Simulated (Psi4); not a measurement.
# CH2BCl (SMILES B[C]Cl): U-wB97X/aug-cc-pVDZ

What is the vertical electron affinity of CH2BCl at U-wB97X/aug-cc-pVDZ? 

The calculation is run with Psi4 1.11.

1 further run of the same task is left out (set aside as unsound or not needed).

## Step 1: The structure to begin with

The species is CH2BCl (5 atoms), meant as a triplet with charge 0. SMILES: `B[C]Cl`. The coordinates come from a GFN2-xTB relaxation.

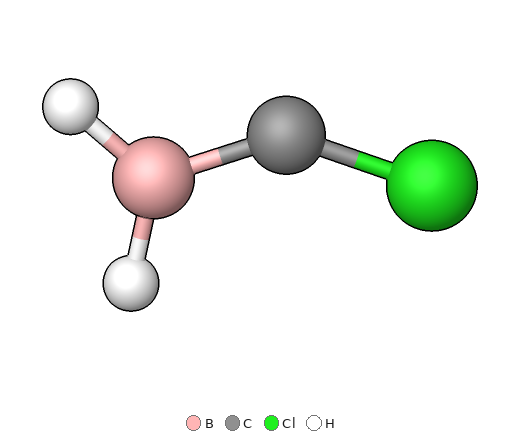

The structure, seen from a chosen angle (boron pink, carbon grey, chlorine green, hydrogen white).

## Step 2: A single-point energy at U-wB97X/aug-cc-pVDZ

Input file calc.py:

```python
import psi4

psi4.set_memory(1600000000)
psi4.set_num_threads(1)
psi4.core.set_output_file('output.dat', False)

m = psi4.geometry("""
0 3
B
C 1 1.473829
Cl 2 1.628087 1 141.76241
H 1 1.177393 2 120.10475 3 -0.24521
H 1 1.169444 4 120.11671 2 -179.97351
symmetry c1
no_reorient
no_com
""")

options = {'basis': 'aug-cc-pVDZ', 'reference': 'uks', 'puream': True, 'e_convergence': 1e-09, 'd_convergence': 1e-08, 'scf_type': 'pk', 'dft_radial_points': 99, 'dft_spherical_points': 590, 'maxiter': 200}
psi4.set_options(options)

energy_value, wavefunction = psi4.energy("wb97x", return_wfn=True)
psi4.oeprop(wavefunction, "LOWDIN_CHARGES", "QUADRUPOLE", "MULLIKEN_CHARGES")
print('E =', round(energy_value, 9))
```

Run with:

```
python calc.py
```

output.dat:

```text
[...]
  Running in c1 symmetry.
[...]
  Nuclear repulsion =   71.802299382870331
[...]
  Multiplicity = 3
[...]
  Nalpha       = 16
  Nbeta        = 14
[...]
    Number of basis functions: 91
[...]
   @UKS iter   1:  -524.04339245865594   -4.49819e-01   5.04043e-03 DIIS/ADIIS
[...]
   @UKS iter  13:  -524.21021048172145   -1.37561e-11   9.72745e-09 DIIS
[...]
   @S^2 Observed:                2.008480622E+00
[...]
    Orbital Energies [Eh]
    ---------------------
    Alpha Occupied:
       1A   -101.573198     2A    -10.354683     3A     -9.608798
       4A     -7.369363     5A     -7.362159     6A     -7.360896
       7A     -6.855755     8A     -1.062656     9A     -0.798544
      10A     -0.640821    11A     -0.541604    12A     -0.532293
      13A     -0.526261    14A     -0.461400    15A     -0.359589
      16A     -0.336972
    Alpha Virtual:
      17A      0.043964    18A      0.050565    19A      0.054382
      20A      0.063010    21A      0.086257    22A      0.092414
      23A      0.104497    24A      0.118577    25A      0.146380
[...]
  @UKS Final Energy:  -524.21021048172145
   => Energetics <=
    Nuclear Repulsion Energy =             71.8022993828703306
    One-Electron Energy =                -862.1692633519330684
    Two-Electron Energy =                 294.6881261425204457
    DFT Exchange-Correlation Energy =     -28.5313726551791973
    Empirical Dispersion Energy =           0.0000000000000000
    VV10 Nonlocal Energy =                  0.0000000000000000
    Total Energy =                       -524.2102104817214467
[...]
 Multipole Moments:
 ------------------------------------------------------------------------------------
     Multipole            Electronic (a.u.)      Nuclear  (a.u.)        Total (a.u.)
 ------------------------------------------------------------------------------------
 L = 1.  Multiply by 2.5417464519 to convert [e a0] to [Debye]
 Dipole X            :          0.0007048           -0.0004241            0.0002807
 Dipole Y            :         -1.0810719            0.9225504           -0.1585215
 Dipole Z            :          3.8062675           -3.6289448            0.1773227
 Magnitude           :                                                    0.2378497
 L = 2.  Multiply by 1.3450342976 to convert [e a0^2] to [Debye ang]
 Quadrupole XX       :        -18.4706485            0.0001505          -18.4704980
 Quadrupole XY       :          0.0397748           -0.0342326            0.0055422
[...]
  Mulliken Charges: (a.u.)
   Center  Symbol    Alpha    Beta     Spin     Total
       1     B     3.04439  3.14585 -0.10146 -1.19024
       2     C     3.86377  2.18358  1.68020 -0.04735
       3    CL     8.55546  8.37490  0.18056  0.06965
       4     H     0.30514  0.17185  0.13329  0.52301
       5     H     0.23124  0.12383  0.10741  0.64493
   Total alpha = 16.00000, Total beta = 14.00000, Total charge =  0.00000
  Lowdin Charges: (a.u.)
   Center  Symbol    Alpha    Beta     Spin     Total
       1     B     2.66423  2.33250  0.33173  0.00328
[...]
```

On the terminal:

```text
E = -524.210210482
```

Run time: 42 s. Hardware: 1 thread of Intel Xeon Platinum 8259CL at 2.50GHz (Skylake/Cascade Lake), shared host; peak memory 0.87 GiB.

## Step 3: The doublet anion: energy and gradient at U-wB97X/aug-cc-pVDZ

Input file ch2bcl.inp:

```
memory 1600 mb

molecule system {
  -1 2
  B      0.414180     0.139370    -0.472520
  C     -0.487440     0.280880     0.684730
  Cl    -1.470630    -0.583120     1.652980
  H      0.575730    -0.915570    -0.969770
  H      0.968160     1.078440    -0.895430
  units angstrom
  symmetry c1
}

set {
  basis                aug-cc-pVDZ
  reference            uks
  puream               true
  e_convergence        1e-09
  d_convergence        1e-08
  scf_type             pk
  dft_radial_points    99
  dft_spherical_points 590
  maxiter              200
}

energy_value, wavefunction = gradient('wb97x', return_wfn=True)
oeprop(wavefunction, 'QUADRUPOLE', 'LOWDIN_CHARGES', 'WIBERG_LOWDIN_INDICES')
```

Run with:

```
psi4 -n 1 ch2bcl.inp ch2bcl.out
```

ch2bcl.out:

```text
[...]
  Running in c1 symmetry.
[...]
  Nuclear repulsion =   71.802307569803247
[...]
  Multiplicity = 2
[...]
  Nalpha       = 16
  Nbeta        = 15
[...]
    Number of basis functions: 91
[...]
   @UKS iter   1:  -524.02497002588757   -4.31396e-01   6.31565e-03 ADIIS/DIIS
[...]
   @UKS iter  16:  -524.26982051891616   -3.29692e-12   8.26891e-09 DIIS
[...]
   @S^2 Observed:                7.721434778E-01
[...]
    Orbital Energies [Eh]
    ---------------------
    Alpha Occupied:
       1A   -101.345229     2A    -10.079481     3A     -9.381421
       4A     -7.141856     5A     -7.134660     6A     -7.133021
       7A     -6.587845     8A     -0.827938     9A     -0.532373
      10A     -0.399303    11A     -0.308981    12A     -0.293211
      13A     -0.280949    14A     -0.229970    15A     -0.090350
      16A     -0.084836
    Alpha Virtual:
      17A      0.161216    18A      0.177642    19A      0.182461
      20A      0.184901    21A      0.215835    22A      0.232517
      23A      0.244521    24A      0.291908    25A      0.301092
[...]
  @UKS Final Energy:  -524.26982051891616
   => Energetics <=
    Nuclear Repulsion Energy =             71.8023075698032471
    One-Electron Energy =                -869.3227330768550019
    Two-Electron Energy =                 301.8690523303812938
    DFT Exchange-Correlation Energy =     -28.6184473422457017
    Empirical Dispersion Energy =           0.0000000000000000
    VV10 Nonlocal Energy =                  0.0000000000000000
    Total Energy =                       -524.2698205189161627
[...]
  -Total Gradient:
     Atom            X                  Y                   Z
    ------   -----------------  -----------------  -----------------
       1        0.030124782066    -0.001221199904    -0.037630048097
       2       -0.051689318817    -0.035398002752     0.053924323423
       3        0.037190594755     0.035150206493    -0.036002207716
       4       -0.003493408519     0.021225928708     0.010305747249
       5       -0.012117753466    -0.019779427760     0.009377054824
[...]
 Multipole Moments:
 ------------------------------------------------------------------------------------
     Multipole            Electronic (a.u.)      Nuclear  (a.u.)        Total (a.u.)
 ------------------------------------------------------------------------------------
 L = 1.  Multiply by 2.5417464519 to convert [e a0] to [Debye]
 Dipole X            :         -3.6512838            2.4036172           -1.2476666
 Dipole Y            :         -1.2214563            0.5550762           -0.6663801
 Dipole Z            :          4.1672734           -2.8168870            1.3503865
 Magnitude           :                                                    1.9555761
 L = 2.  Multiply by 1.3450342976 to convert [e a0^2] to [Debye ang]
 Quadrupole XX       :       -101.5340889           73.8236290          -27.7104598
 Quadrupole XY       :        -32.2139114           30.7264831           -1.4874283
[...]
```

It took 79 s on 1 thread of Intel Xeon Platinum 8259CL at 2.50GHz (Skylake/Cascade Lake), shared host; peak memory 0.86 GiB.

## Step 4: Summary of results

Level: U-wB97X/aug-cc-pVDZ.

| quantity | value |
| --- | --- |
| triplet CH2BCl: total energy | -524.21021 Eh |
| triplet CH2BCl: dipole moment | 0.60 D |
| triplet CH2BCl: HOMO energy (highest over α and β) | -9.17 eV |
| triplet CH2BCl: LUMO energy (lowest over α and β) | -1.53 eV |
| triplet CH2BCl: ⟨S²⟩ | 2.008 |
| doublet anion: total energy | -524.26982 Eh |
| doublet anion: HOMO energy (highest over α and β) | -1.86 eV |
| doublet anion: LUMO energy (lowest over α and β) | 4.39 eV |
| doublet anion: ⟨S²⟩ | 0.772 |
| doublet anion: largest force on an atom | 4.251 eV/Å |
| vertical electron affinity (to the doublet anion) | 1.622 eV |

What this shows: At fixed nuclei the extra electron is bound by 1.62 eV (157 kJ/mol). Mulliken charges (triplet CH2BCl) run from -1.19 on B1 to +0.64 on H5; in a basis this large or diffuse they mean little.
